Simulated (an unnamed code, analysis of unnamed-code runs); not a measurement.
## Pd adatom (on top) on monolayer VPO5

Question: how strongly does the Pd adatom (on top) bind to monolayer VPO5, in which spin state, and does it put states into the gap? Model: a cell of 56 host atoms with 1 Pd put in, with vacuum above and below.

Main program and level: unnamed code; plane-wave PAW DFT, PBEsol; supercells relaxed in a periodic cell with vacuum, the primitive cell and the final single points with the Coulomb interaction cut along the normal.

### 1. Set-up

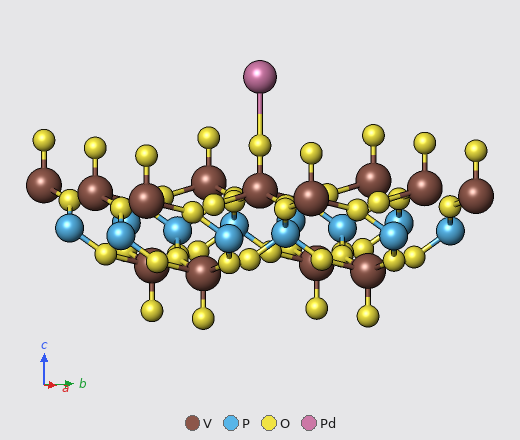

The cell as given, from the side, with the c axis up (vanadium brown, phosphorus blue, oxygen yellow, palladium pink). Some periodic images of atoms are drawn too.

The cell holds 57 atoms: 8 V, 8 P, 40 O and 1 Pd. Cell: a = 11.880 Å, b = 11.880 Å, c = 43.000 Å, α = 90.0°, β = 90.0°, γ = 90.0°. It derives from VPO5 (VPO5 monolayer (from P4/n)), repeated 2×2×1. Vacuum lies along c. Nearest the centre at fractional (0.500, 0.500, 0.622): Pd57 at 0.00 Å, O47 at 2.36 Å, V44 at 3.92 Å, O21 at 4.72 Å, O55 at 4.72 Å, O12 at 4.72 Å, O38 at 4.72 Å, O52 at 6.03 Å.

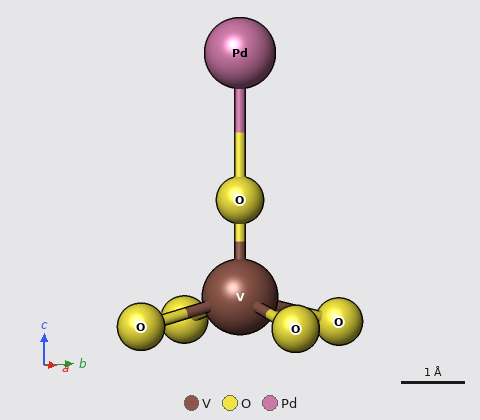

The atoms within 5 Å of the centre.

As a file:

```xyz
57
Lattice="11.8799 0.0000 0.0000 0.0000 11.8799 0.0000 0.0000 0.0000 43.0000" Properties=species:S:1:pos:R:3
V     2.9700    2.9700   20.1631
V     0.0000    0.0000   22.8369
P     5.9400    2.9700   21.5000
P     2.9700    5.9400   21.5000
O     0.0000    0.0000   24.3934
O     2.9700    2.9700   18.6066
O     5.5578    1.7824   22.3990
O     1.1876    2.5878   20.6010
O     4.7524    3.3522   20.6010
O     0.3822    4.1576   22.3990
O     2.5878    4.7524   20.6010
O     4.1576    5.5578   22.3990
O     1.7824    0.3822   22.3990
O     3.3522    1.1876   20.6010
V     2.9700    8.9099   20.1631
V     0.0000    5.9400   22.8369
P     5.9400    8.9099   21.5000
P     2.9700   11.8799   21.5000
O     0.0000    5.9400   24.3934
O     2.9700    8.9099   18.6066
O     5.5578    7.7224   22.3990
O     1.1876    8.5277   20.6010
O     4.7524    9.2921   20.6010
O     0.3822   10.0975   22.3990
O     2.5878   10.6924   20.6010
O     4.1576   11.4977   22.3990
O     1.7824    6.3222   22.3990
O     3.3522    7.1275   20.6010
V     8.9099    2.9700   20.1631
V     5.9400    0.0000   22.8369
P    11.8799    2.9700   21.5000
P     8.9099    5.9400   21.5000
O     5.9400    0.0000   24.3934
O     8.9099    2.9700   18.6066
O    11.4977    1.7824   22.3990
O     7.1275    2.5878   20.6010
O    10.6924    3.3522   20.6010
O     6.3222    4.1576   22.3990
O     8.5277    4.7524   20.6010
O    10.0975    5.5578   22.3990
O     7.7224    0.3822   22.3990
O     9.2921    1.1876   20.6010
V     8.9099    8.9099   20.1631
V     5.9400    5.9400   22.8369
P    11.8799    8.9099   21.5000
P     8.9099   11.8799   21.5000
O     5.9400    5.9400   24.3934
O     8.9099    8.9099   18.6066
O    11.4977    7.7224   22.3990
O     7.1275    8.5277   20.6010
O    10.6924    9.2921   20.6010
O     6.3222   10.0975   22.3990
O     8.5277   10.6924   20.6010
O    10.0975   11.4977   22.3990
O     7.7224    6.3222   22.3990
O     9.2921    7.1275   20.6010
Pd    5.9400    5.9400   26.7565
```

The cell's shortest repeat is 11.9 Å.

### 2. The perfect sheet

One layer is cut from the bulk crystal and relaxed, atoms and in-plane cell, with the Coulomb interaction cut along the normal so that the layer doesn't feel its images.

File cell/input.yaml:

```yaml
crystal:
  lattice:
    - [6.024994, 0.0, 0.0]
    - [0.0, 6.024994, 0.0]
    - [0.0, 0.0, 29.713001]
  atoms:
    - { symbol: V, position: [0.5, 0.5, 0.4576067] }
    - { symbol: V, position: [0.0, 0.0, 0.5423933] }
    - { symbol: P, position: [1.0, 0.5, 0.5] }
    - { symbol: P, position: [0.5, 1.0, 0.5] }
    - { symbol: O, position: [0.0, 0.0, 0.5961364] }
    - { symbol: O, position: [0.5, 0.5, 0.4038636] }
    - { symbol: O, position: [0.9503595, 0.3003455, 0.5299298] }
    - { symbol: O, position: [0.1996545, 0.4503595, 0.4700702] }
    - { symbol: O, position: [0.8003455, 0.5496405, 0.4700702] }
    - { symbol: O, position: [0.0496405, 0.6996545, 0.5299298] }
    - { symbol: O, position: [0.4503595, 0.8003455, 0.4700702] }
    - { symbol: O, position: [0.6996545, 0.9503595, 0.5299298] }
    - { symbol: O, position: [0.3003455, 0.0496405, 0.5299298] }
    - { symbol: O, position: [0.5496405, 0.1996545, 0.4700702] }
  periodic: [true, true, false]
basis:
  ecutwfc: 420
  xc_grid: 2
hamiltonian:
  xc: pbesol
kpoints:
  mp_grid: { grid: [6, 6, 1] }
scf:
  occupations: { method: fermi_dirac, width: 0.02 }
  max_iter: 100
relax:
  f_tol: 0.005
  max_steps: 60
  cell: {}
output:
  forces: true
checkpoint:
  write: "../cell.run"
  compress: false
  write_wavefunctions: false
  write_every: 100000
```

Run with:

```bash
$ dft run input.yaml --threads 4 --pin off --max-ram 10362MiB --backend cpu --events-out ev --progress --plain --runs-dir out
```

Numbers of over 12 decimals in the logs are rounded to 6 here.

The program printed:

```text
[... repeated set-up lines and file paths are left out, and long positions are rounded to six places ...]
Warning: crystal.periodic: the lattice vector that does not repeat stood 0.000° off the slab's normal, 29.713 Å along it as the deck builds it. [...]
crystal.periodic: the lattice vector that does not repeat stood 0.000° off the slab's normal, 29.713 Å along it as the deck builds it. [...]
Engine: dft, aarch64-unknown-linux-gnu
Pseudopotentials: kind: paw
Pseudopotential: V, paw, valence charge 13, recommended cutoff 420 eV (normal), V.paw
Pseudopotential: P, paw, valence charge 5, recommended cutoff 420 eV (normal), P.paw
Pseudopotential: O, paw, valence charge 6, recommended cutoff 420 eV (normal), O.paw
Functional definition: PBEsol
  exchange = pbesol_x
  correlation = pbesol_c
Crystal: 14 atoms, lattice volume = 1278.723 Å³
Basis set: ecut = 420 eV, 24929 PW (Γ), exchange–correlation on 90×90×480 points (8 copies of the dense FFT grid, shifted against one another)
Bands: 62, of which v1, the nominal top of the filled ones, is band 48 counted from 1 (47 counted from 0)
Symmetry: 8 space group operations
Space group: P4/n (ITA 85), of the structure as read, at distance tolerance 1.1e-4 Å
k-points: 11 of 36
Non-local potential: V, projectors of the file, l = 0: 3, l = 1: 2, l = 2: 3, l = 3: 1
Non-local potential: P, projectors of the file, l = 0: 2, l = 1: 2, l = 2: 2
Non-local potential: O, projectors of the file, l = 0: 2, l = 1: 2, l = 2: 1
PAW form: soft (Blöchl's): semilocal exchange-correlation on the pseudo side does not see the compensation charge
PAW frozen core: V, regenerated for the run's functional, and the local potential with it (the file was generated under x = pbe(κ = 0.804, μ = 0.219515), c = pbe(β = 0.066725))
PAW frozen core: P, regenerated for the run's functional, and the local potential with it (the file was generated under x = pbe(κ = 0.804, μ = 0.219515), c = pbe(β = 0.066725))
PAW frozen core: O, regenerated for the run's functional, and the local potential with it (the file was generated under x = pbe(κ = 0.804, μ = 0.219515), c = pbe(β = 0.066725))
PAW one-centre angular grid: V, 590 points (default); XC on 64 Gauss nodes
PAW one-centre angular grid: P, 110 points (default); XC on 64 Gauss nodes
PAW one-centre angular grid: O, 110 points (default); XC on 64 Gauss nodes
Initial density: superposition of atomic densities (neutral atoms: chi_scale 0, normalization atom), corrected by the library's trained network
Initial wavefunctions: pseudopotential atomic-orbital guess
Functional: x = pbesol(κ = 0.804, μ = 0.123457), c = pbesol(β = 0.046)
[...]
SCF converged after 8 iterations
Free energy (F): -12865.523774 eV
Harris-Foulkes:  -12865.523774 eV  (|F-HF|=5.82e-11)
Internal energy: -12865.523774 eV  (E = F + TS)
E sigma→0 (E₀):  -12865.523774 eV
Fermi energy:    -7.397629 eV
--- Per-component energies (eV) ---
  E_band       = -2058.612571
  E_kinetic    = 2584.478151
  E_local      = -179239.557029  (includes V_loc(G=0)·N_el)
  E_nonlocal   = 445.828925
  E_hartree    = 88147.470153
  E_xc         = -1108.570875
  E_vxc        = -1384.081915  (∫ρ·V_xc dr)
  E_paw        = -4800.825996  (= ΣΔE_a)
  E_vpaw       = -760.246045  (= ΣTr[D̂ρ^β])
  E_aug_tail   = 0.025006  (compensation charges beyond the density's cutoff)
  E_ewald      = 81104.883463
  E_core_change = 0.744429  (= ΣΔE_core)
  E_smearing   = -0.000000  (= −TS)
  E_closure    = -0.000000  (closes the sum)
  Σ components = -12865.523774   (vs F -12865.523774, Δ=0.00e0)
--- Forces (eV/Å), atoms counted from 1 ---
  atom   1  V      0.00000000     0.00000000    -0.00077921
  atom   2  V      0.00000000     0.00000000     0.00077921
  atom   3  P      0.00000000     0.00000000     0.00000000
  atom   4  P      0.00000000     0.00000000     0.00000000
  atom   5  O      0.00000000    -0.00000000     0.00063741
  atom   6  O      0.00000000    -0.00000000    -0.00063741
  atom   7  O      0.00040241     0.00196430    -0.00033129
  atom   8  O     -0.00196430     0.00040241     0.00033129
  atom   9  O      0.00196430    -0.00040241     0.00033129
  atom  10  O     -0.00040241    -0.00196430    -0.00033129
  atom  11  O      0.00040241     0.00196430     0.00033129
  atom  12  O     -0.00196430     0.00040241    -0.00033129
  atom  13  O      0.00196430    -0.00040241    -0.00033129
  atom  14  O     -0.00040241    -0.00196430     0.00033129
  max |Σ_I F_I| component: 1.04e-17 eV/Å
--- 2D stress c σ (N/m, compression-positive) ---
       -0.035286       0.000004       0.000000
       -0.000004      -0.035286       0.000000
        0.000000       0.000000       0.000000
  P = ½ c Tr σ = -0.0353 N/m
--- Relaxed structure (9 steps of the walk, 9 accepted, 2 SCFs on fresh bases) ---
  F+E_penalty+E_count = -12865.52377363 eV   max|allowed force component| = 1.964e-3 eV/Å   (the final SCF, on the basis selected at the relaxed cell)
  cell:  # Å, volume = 1242.8837 Å³
    - [5.939961, 0, 0.0]
    - [0, 5.939961, 0.0]
    - [0.0, 0.0, 35.226004]
  atoms:
    - { symbol: V, position: [0.5, 0.5, 0.383797] }
    - { symbol: V, position: [0, 0, 0.459700] }
    - { symbol: P, position: [1.0, 0.5, 0.421748] }
    - { symbol: P, position: [0.5, 1.0, 0.421748] }
    - { symbol: O, position: [0, 0, 0.503885] }
    - { symbol: O, position: [0.5, 0.5, 0.339611] }
    - { symbol: O, position: [0.935655, 0.300071, 0.447268] }
    - { symbol: O, position: [0.199929, 0.435655, 0.396228] }
    - { symbol: O, position: [0.800071, 0.564345, 0.396228] }
    - { symbol: O, position: [0.064345, 0.699929, 0.447268] }
    - { symbol: O, position: [0.435655, 0.800071, 0.396228] }
    - { symbol: O, position: [0.699929, 0.935655, 0.447268] }
    - { symbol: O, position: [0.300071, 0.064345, 0.447268] }
    - { symbol: O, position: [0.564345, 0.199929, 0.396228] }
```

Run time: 4.6 min. Hardware: 4 threads of Arm Neoverse N1, shared host; peak memory 2.5 GiB; 18 min of CPU time.

The in-plane vectors went from 6.025 and 6.025 Å, as in the bulk, to 5.940 and 5.940 Å; the layer is 5.79 Å thick between its outer atoms.

### 3. Does the sheet stay flat and symmetric?

The defect-free supercell is relaxed from atoms displaced by 0.08 Å at random. A buckling or a charge-density wave of the sheet itself would otherwise be counted to the defect.

File pristine.relax/input.yaml:

```yaml
crystal:
  lattice:
    - [11.879921083, 0.0, 0.0]
    - [0.0, 11.879921083, 0.0]
    - [0.0, 0.0, 18.0]
  atoms:
    - { symbol: V, position: [0.25, 0.25, 0.4257288865] }
    - { symbol: V, position: [0.0, 0.0, 0.5742711135] }
    - { symbol: P, position: [0.5, 0.25, 0.5] }
    - { symbol: P, position: [0.25, 0.5, 0.5] }
[... 46 atom lines left out ...]
    - { symbol: O, position: [0.9000354599, 0.782172581, 0.4500578175] }
    - { symbol: O, position: [0.532172581, 0.8499645401, 0.5499421825] }
    - { symbol: O, position: [0.717827419, 0.9000354599, 0.4500578175] }
    - { symbol: O, position: [0.8499645401, 0.967827419, 0.5499421825] }
    - { symbol: O, position: [0.6500354599, 0.532172581, 0.5499421825] }
    - { symbol: O, position: [0.782172581, 0.5999645401, 0.4500578175] }
basis:
  ecutwfc: 420
  xc_grid: 2
hamiltonian:
  xc: pbesol
kpoints:
  mp_grid: { grid: [1, 1, 1] }
scf:
  occupations: { method: fermi_dirac, width: 0.01 }
  max_iter: 100
output:
  forces: true
relax:
  f_tol: 0.015
  max_steps: 100
  random_displacement: { amplitude: 0.08, seed: 1219 }
```

The program printed:

```text
[...]
Crystal: 56 atoms, lattice volume = 2540.385 Å³
Basis set: ecut = 420 eV, 49609 PW (Γ), exchange–correlation on 160×160×250 points (8 copies of the dense FFT grid, shifted against one another)
Bands: 248, of which v1, the nominal top of the filled ones, is band 192 counted from 1 (191 counted from 0)
Symmetry: 1 space group operations
k-points: 1
[...]
SCF iter   1: F=—  HF=-51456.203043 eV  |F-HF|=—  |Δ(HF+E_count)|=         —  Δρ=7.32e-3  dr2=1.37e0  ethr=1.77e-3  ⟨swp⟩=7.0  Hψ=1165  notcnv=0  defer=24
[...]
SCF iter  13: F=-51455.939714 eV  HF=-51455.939712 eV  |F-HF|=1.99e-6  |Δ(HF+E_count)|=   1.61e-6  Δρ=6.49e-6  dr2=1.02e-6  ethr=1.46e-9  ⟨swp⟩=2.0  Hψ=761  notcnv=0
SCF 1 converged in 13 iterations: F = -51455.939714 eV  dr2 = 1.02e-6
[...]
- { symbol: O, position: [0.349535, 0.468331, 0.550054] }
[...]
- { symbol: V, position: [0.249798, 0.750407, 0.425777] }
    - { symbol: V, position: [-0.000497, 0.500388, 0.574232] }
    - { symbol: P, position: [0.499818, 0.750333, 0.499820] }
    - { symbol: P, position: [0.249922, 1.000061, 0.500831] }
[...]
- { symbol: V, position: [0.749932, 0.249719, 0.426012] }
    - { symbol: V, position: [0.499995, 0.000101, 0.574727] }
    - { symbol: P, position: [0.999842, 0.249923, 0.500545] }
    - { symbol: P, position: [0.749706, 0.500174, 0.499717] }
[...]
- { symbol: V, position: [0.749789, 0.750087, 0.425645] }
    - { symbol: V, position: [0.499652, 0.500556, 0.574285] }
    - { symbol: P, position: [0.999679, 0.750277, 0.499877] }
    - { symbol: P, position: [0.749814, 0.999912, 0.500348] }
[...]
- { symbol: O, position: [0.717290, 0.899792, 0.450680] }
    - { symbol: O, position: [0.849779, 0.967710, 0.550263] }
    - { symbol: O, position: [0.649449, 0.532811, 0.549261] }
    - { symbol: O, position: [0.782281, 0.599966, 0.449699] }
[key lines of the parts left out:]
SCF converged after 5 iterations
Free energy (F): -51462.045036 eV
Fermi energy:    -4.101085 eV
```

The job ended after 2 min (4 threads; peak memory 2.2 GiB; 7.8 min of CPU time).

At the zone centre alone the symmetric supercell lies within 1 meV an atom of the primitive cell's dense mesh.

It returns to the energy of the symmetric cell, so the symmetric sheet is kept as the host.

### 4. Band edges against the vacuum level

With the interaction cut along the normal, the potential far from the sheet is the zero of energy, so band edges and defect states of different cells share one scale, as long as a cell has no dipole along the normal.

File host/input.yaml:

```yaml
crystal:
  lattice:
    - [5.9399605415, 0.0, 0.0]
    - [0.0, 5.9399605415, 0.0]
    - [0.0, 0.0, 43.0]
  atoms:
    - { symbol: V, position: [0.5, 0.5, 0.4689097664] }
    - { symbol: V, position: [0.0, 0.0, 0.5310902336] }
    - { symbol: P, position: [1.0, 0.5, 0.5] }
    - { symbol: P, position: [0.5, 1.0, 0.5] }
    - { symbol: O, position: [0.0, 0.0, 0.5672872668] }
    - { symbol: O, position: [0.5, 0.5, 0.4327127332] }
    - { symbol: O, position: [0.935654838, 0.3000709198, 0.5209060299] }
    - { symbol: O, position: [0.1999290802, 0.435654838, 0.4790939701] }
    - { symbol: O, position: [0.8000709198, 0.564345162, 0.4790939701] }
    - { symbol: O, position: [0.064345162, 0.6999290802, 0.5209060299] }
    - { symbol: O, position: [0.435654838, 0.8000709198, 0.4790939701] }
    - { symbol: O, position: [0.6999290802, 0.935654838, 0.5209060299] }
    - { symbol: O, position: [0.3000709198, 0.064345162, 0.5209060299] }
    - { symbol: O, position: [0.564345162, 0.1999290802, 0.4790939701] }
  periodic: [true, true, false]
basis:
  ecutwfc: 420
  xc_grid: 2
hamiltonian:
  xc: pbesol
kpoints:
  mp_grid: { grid: [2, 2, 1] }
  band_path: { path: [VBM, CBM], npoints: 1 }
scf:
  occupations: { method: fixed }
  max_iter: 100
output:
  forces: true
  eigenvalues: true
  write_potential: true
  volumetric_format: npy
```

The program printed:

```text
[...]
Crystal: 14 atoms, lattice volume = 1517.175 Å³
Basis set: ecut = 420 eV, 29527 PW (Γ), exchange–correlation on 80×80×576 points (8 copies of the dense FFT grid, shifted against one another)
Bands: 62, of which v1, the nominal top of the filled ones, is band 48 counted from 1 (47 counted from 0)
Symmetry: 8 space group operations
[...]
k-points: 3 of 4
[...]
SCF iter   1: F=—  HF=-12865.555044 eV  |F-HF|=—  |Δ(HF+E_count)|=         —  Δρ=4.38e-3  dr2=2.30e-1  ethr=1.77e-3  ⟨swp⟩=6.3  Hψ=906  notcnv=0  defer=36
[...]
SCF iter   9: F=-12865.512287 eV  HF=-12865.512287 eV  |F-HF|=2.74e-8  |Δ(HF+E_count)|=   9.42e-7  Δρ=1.50e-6  dr2=2.70e-8  ethr=1.04e-10  ⟨swp⟩=35.7  Hψ=2215  notcnv=0
SCF 1 converged in 9 iterations: F = -12865.512287 eV  dr2 = 2.70e-8
[...]
NSCF: frozen V_eff on 11 k-points
[...]
WARN: The output density's exchange-correlation potential varies sharply where the density is thin. Do not read a vacuum level from v_tot or v_xc, or from such a field of the output density. [...]
SCF converged after 9 iterations
Free energy (F): -12865.512287 eV
[...]
Internal energy: -12865.512287 eV  (E = F + TS)
E sigma→0 (E₀):  -12865.512287 eV
Fermi energy:    -8.613244 eV
[...]
--- Forces (eV/Å), atoms counted from 1 ---
  atom   1  V     -0.00000000     0.00000000    -0.01883386
  atom   2  V     -0.00000000     0.00000000     0.01883386
  atom   3  P     -0.00000000     0.00000000     0.00000000
  atom   4  P      0.00000000     0.00000000    -0.00000000
  atom   5  O     -0.00000000     0.00000000     0.00097111
  atom   6  O     -0.00000000     0.00000000    -0.00097111
  atom   7  O      0.00066858     0.00304438    -0.01110803
  atom   8  O     -0.00304438     0.00066858     0.01110803
  atom   9  O      0.00304438    -0.00066858     0.01110803
  atom  10  O     -0.00066858    -0.00304438    -0.01110803
  atom  11  O      0.00066858     0.00304438     0.01110803
  atom  12  O     -0.00304438     0.00066858    -0.01110803
  atom  13  O      0.00304438    -0.00066858    -0.01110803
  atom  14  O     -0.00066858    -0.00304438     0.01110803
  max |Σ_I F_I| component: 1.73e-18 eV/Å
--- Band table (eV) ---
[...]
[... further k-points left out ...]
  ° read free of the cell's end (the report's vacuum.weakly_bound_levels)
```

The job ended after 81 s (4 threads; peak memory 2.2 GiB; 5.3 min of CPU time).

In the SCF lines HF is the Harris–Foulkes energy and dr2 the Hartree energy of the density residual, in eV; the loop may stop once dr2 is under the threshold and the program's other checks hold. Hψ counts applications of the Hamiltonian.

The band edges were searched for over the zone, on the density of this mesh. The valence top lies 8.58 eV and the conduction bottom 6.26 eV below the vacuum level: a gap of 2.32 eV.

(Continued in part 2 of 2.)

[Logs are printed without paths, hosts, clocks, repeated set-up lines and the standing remarks that a program may print on its own settings, such as how far it seeks lower states.]

[Hosts, paths, dates, database ids (printed as entryN), source tags and the programs' standing remarks are cut or masked in the printed files.]

[Maps of the electrostatic potential energy from the unnamed code leave out the sawtooth potential of an applied field or a dipole correction, so their vacuum need not be flat.]
